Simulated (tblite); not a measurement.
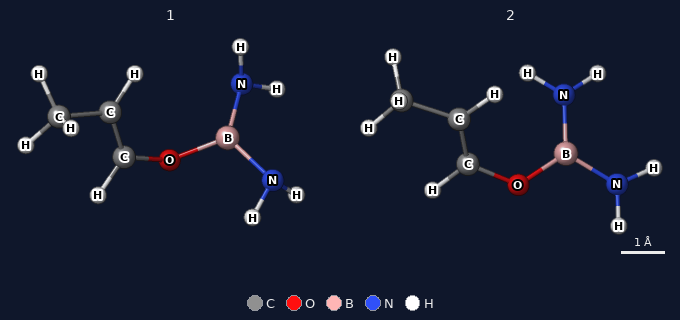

Two geometries of C$_{3}$H$_{9}$BN$_{2}$O, drawn at one scale. One is the start of a relaxation, the other its converged end. Style: ball-and-stick. Shown at a tilt.

Computed with tblite, GFN2-xTB geometry optimisation, gas phase. 

Which of the two is the end point?

Answer. Structure 2 is the relaxed one. The largest move after the best rigid fit is that of an H atom, 1.39 Å. By element the largest moves are H 1.39 Å, O 0.86 Å, N 0.67 Å, C 0.44 Å, B 0.37 Å. Some distances before and after: B–N 1.521 → 1.413 Å, B–O 1.489 → 1.382 Å, H–N 1.055 → 1.002 Å, C–H 1.115 → 1.087 Å. Among the angles between lasting bonds that change: B–N–H 111.1° → 124.2°, B–N–H 109.0° → 121.5°, H–N–H 103.6° → 114.2°. Groups turn about C–O by about 80°, B–O by about 75°, C–C by about 30°. Over 103 geometry steps the energy falls by 43.4 kcal/mol. Cost: 0.88 s on 1 thread of Arm Neoverse N1, on a shared host.
